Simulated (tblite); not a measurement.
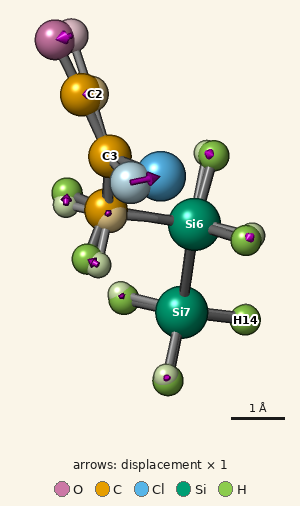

A relaxation of C3H7ClOSi2. The starting structure is drawn faded, the final one solid; purple arrows show the displacements, at their true length. The two geometries are superimposed by the best rigid fit.

The picture is a ball-and-stick view, seen from a free direction.

All numbers below come from tblite, GFN2-xTB geometry optimisation, gas phase. 

> Atoms of which element are displaced furthest, and by how much?

Chlorine: up to 0.63 Å, against 0.38 Å for oxygen.

> Describe the change and its energy.

The Cl atom moves most after the best rigid fit: 0.63 Å. By element the largest moves are Cl 0.63 Å, O 0.38 Å, H 0.25 Å, C 0.18 Å, Si 0.08 Å. Among the contacts that change: C–Si 1.879 → 1.924 Å, H–Si 1.499 → 1.466 Å, C–Cl 1.723 → 1.753 Å, C–O 1.185 → 1.167 Å. Bond angles that change, for instance: Si–Si–H 110.6° → 115.0°, C–Si–H 109.3° → 105.3°, Si–Si–H 110.6° → 113.7°. Among other motions, groups turn about C–C by about 25°. After 92 geometry steps the energy has fallen by 3.41 kcal/mol.

Time and hardware: the GFN2-xTB geometry optimisation behind this (14 atoms in its input) took 0.85 s of wall time on one thread of AMD EPYC 7R43, with a peak memory of 0.18 GiB. The host was shared, so the time is rough.
